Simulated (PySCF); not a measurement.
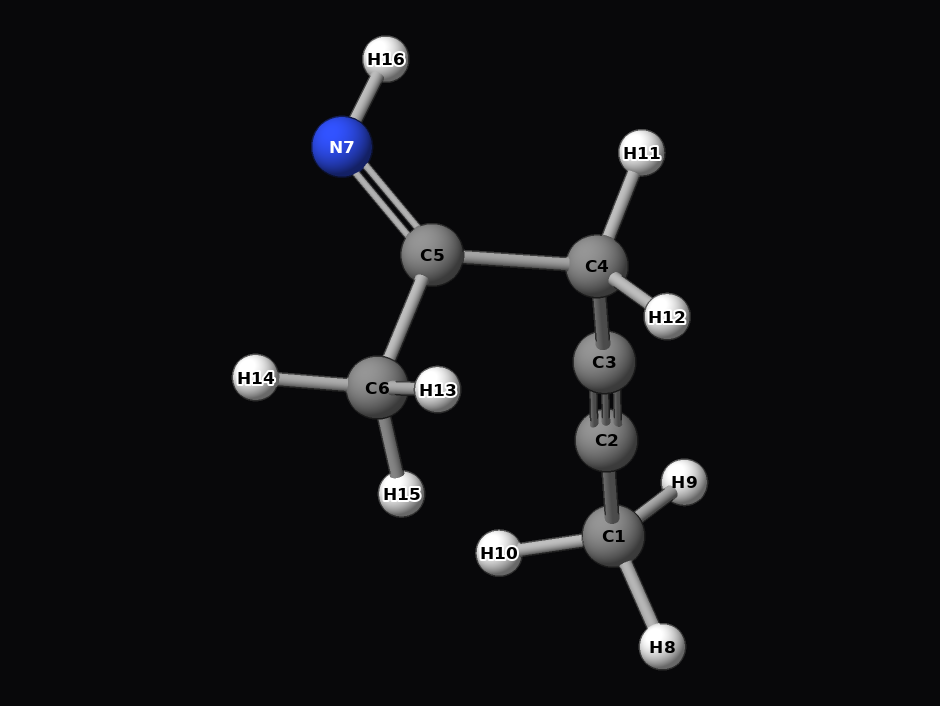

The questions are on isotropic NMR shieldings of the C atoms. Geometry: an image of a reaction path computed with GFN2-xTB, not a minimum. Level of theory: GIAO PBE0/pcSseg-1 NMR shielding, non-relativistic, gas phase (PySCF 2.14.0).

Which C atom is the most shielded (lowest chemical shift)?

C1 (182.1 ppm).

Which C atom is the least shielded (highest chemical shift)?

C5 (10.7 ppm).

How wide is the range of C shifts?

171.4 ppm.

Give the isotropic NMR shieldings of the C atoms atom by atom.

```csv
atom,σ (ppm)
C1,182.1
C2,100.8
C3,106.4
C4,151.6
C5,10.7
C6,158.5
```

Timing: the PBE0/pcSseg-1 NMR shielding run behind this (16 atoms in its input) needed 10 s (wall time) on one thread of AMD EPYC 9R45, with a peak memory of 0.77 GiB. The host was shared, so the time is rough.
